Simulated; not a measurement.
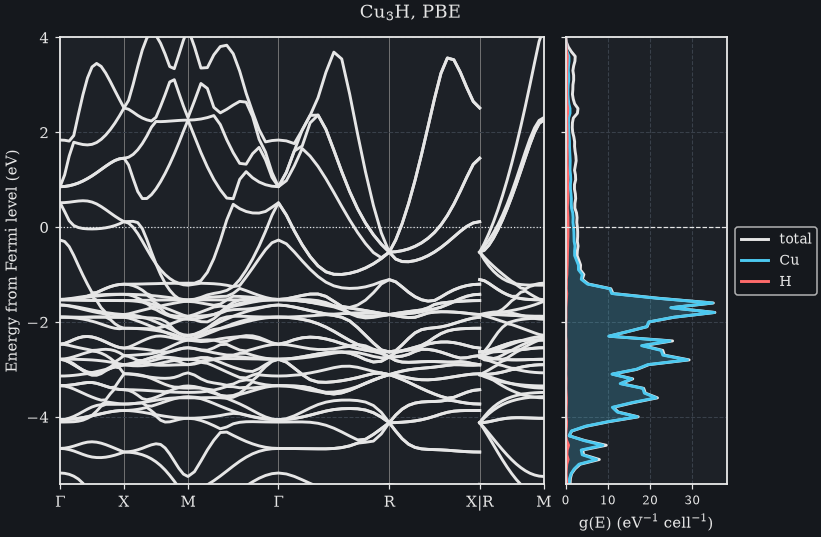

Band structure and density of states. Energies are counted from the Fermi level. The partial curves are projected on Löwdin-orthogonalised atomic shells; they sum to less than the total at higher energies, where shells without a projector contribute.

The input:

```
crystal:
  lattice:
    - [4.4598795866, 0.0, 0.0]
    - [0.0, 4.4598795866, 0.0]
    - [0.0, 0.0, 4.4598795866]
  atoms:
    - { symbol: Cu, position: [0.25, 0.0, 0.5] }
    - { symbol: Cu, position: [0.5, 0.75, 0.0] }
    - { symbol: Cu, position: [0.75, 0.0, 0.5] }
    - { symbol: Cu, position: [0.5, 0.25, 0.0] }
    - { symbol: Cu, position: [0.0, 0.5, 0.75] }
    - { symbol: Cu, position: [0.0, 0.5, 0.25] }
    - { symbol: H, position: [0.0, 0.0, 0.0] }
    - { symbol: H, position: [0.5, 0.5, 0.5] }
basis:
  ecutwfc: 420
kpoints:
  mp_grid: { grid: [8, 8, 8] }
  band_path:
    path:
      - [[0.0, 0.0, 0.0], [0.0, 0.5, 0.0], [0.5, 0.5, 0.0], [0.0, 0.0, 0.0], [0.5, 0.5, 0.5], [0.0, 0.5, 0.0]]
      - [[0.5, 0.5, 0.5], [0.5, 0.5, 0.0]]
    npoints: 14
hamiltonian:
  xc: pbe
scf:
  occupations: { method: gaussian, width: 0.1 }
  n_extra_bands: 20
output:
  forces: true
  stress: true
  eigenvalues: true
  populations: true
  dos: { projected: true, de: 0.02, nscf_kmesh: { grid: [10, 10, 10] } }
  bader: true
  write_density: true
  write_potential: true
  elf: true
  volumetric_format: npy
```

Run as:
```bash
dft run input.yaml --threads 1 --pin off --max-ram 2048MiB --backend cpu --events-out ev --progress --plain --runs-dir out
```

### Does this material conduct, going by its bands?

A metal: 6 bands cross the Fermi level along this path.

### Which states dominate at the Fermi level?

By projected weight, the states within 0.3 eV of the Fermi level are Cu (80 %) and H (20 %).

### What is the density of states at the Fermi level?

The density of states at the Fermi level is about 2.8 per eV and cell (mean within 0.25 eV), or 0.34 per atom.

The structure is an invented one, so it need not be a known or stable phase.

Time and hardware: the PBE single point behind this (8 atoms in its input) needed 89 s of wall time on one thread of Arm Neoverse V2, with a peak memory of 0.57 GiB. The host was shared, and the program was a development build.
